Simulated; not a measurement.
# Single-point calculation, with input and output: TmTl

TmTl (Pm-3m, 2 atoms in the cell), set up with DFT, PBEsol, plane waves, PAW, Ueff = 30 eV on Tl g.

The structure was built on a prototype by a generator; it need not be a known phase.

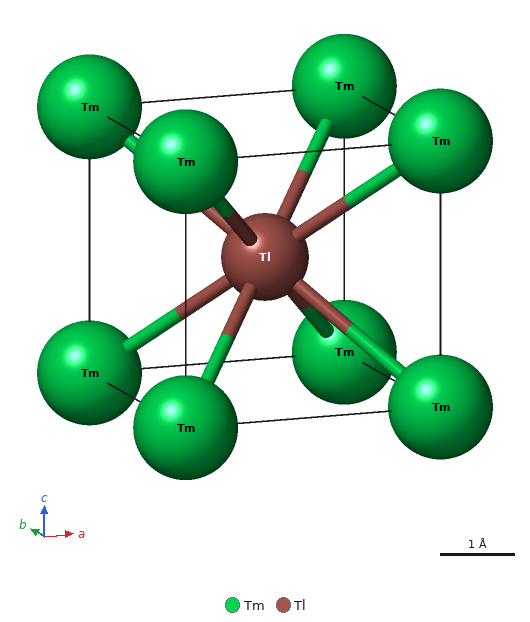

*The structure (ball-and-stick view of the cell of the calculation, seen slightly off an axis). An atom can appear more than once, as a periodic image.*

Near neighbours in the periodic cell (some may lie outside the picture): Tm has 8 Tl at 3.21 Å; Tl has 8 Tm at 3.21 Å.

**Outcome**

| quantity | value |
| --- | --- |
| outcome | refused by the program |
| space group (tolerance 0.01 Å) | Pm-3m (221) |
| hardware | 4 threads of Arm Neoverse V1, 112 GiB of memory available, shared host |

**Diagnosis**

This input holds a deliberate fault: a U on a shell that isn't there (`hamiltonian.hubbard`). The program refused the input: “YAML parse error: error: line 16 column 12: hamiltonian.hubbard: unknown variant `g`, expected one of `s`, `p`, `d`, `f` --> <input>:16:12 | 14 | hamiltonian: 15 | xc: pbesol 16 | hubbard: { sites: [{ species: Tl, l: g, u_eff: 30.0 }] } | ^ hamiltonian.hubbard: unknown variant `g`, expected one of `s`, `p`, `d`, `f` …”

**The input**
```yaml
crystal:
  lattice:
    - [3.7110020712, 0.0, 0.0]
    - [0.0, 3.7110020712, 0.0]
    - [0.0, 0.0, 3.7110020712]
  atoms:
    - { symbol: Tm, position: [0.0, 0.0, 0.0], spin: 2.0 }
    - { symbol: Tl, position: [0.5, 0.5, 0.5] }
basis:
  ecutwfc: 420
  ecutrho_ratio: 4
kpoints:
  mp_grid: { grid: [8, 8, 8] }
hamiltonian:
  xc: pbesol
  hubbard: { sites: [{ species: Tl, l: g, u_eff: 30.0 }] }
scf:
  occupations: { method: gaussian, width: 0.05 }
  max_iter: 80
output:
  forces: true
  stress: true
magnetization:
  spin_polarized: true
```

Launch command:
```bash
dft run input.yaml --threads 4 --pin off --max-ram 9216MiB --backend cpu --events-out ev --progress --plain --runs-dir out
```

**Log**
```
Error: YAML parse error: error: line 16 column 12: hamiltonian.hubbard: unknown variant `g`, expected one of `s`, `p`, `d`, `f`
  --> <input>:16:12
   |
14 | hamiltonian:
15 |   xc: pbesol
16 |   hubbard: { sites: [{ species: Tl, l: g, u_eff: 30.0 }] }
   |            ^ hamiltonian.hubbard: unknown variant `g`, expected one of `s`, `p`, `d`, `f`
17 | scf:
18 |   occupations: { method: gaussian, width: 0.05 }
   |
```

Timing: the run behind this (2 atoms in its input) lasted 0.03 s of wall time on 4 threads of Arm Neoverse V1. The machine was shared, and the program was a development build.
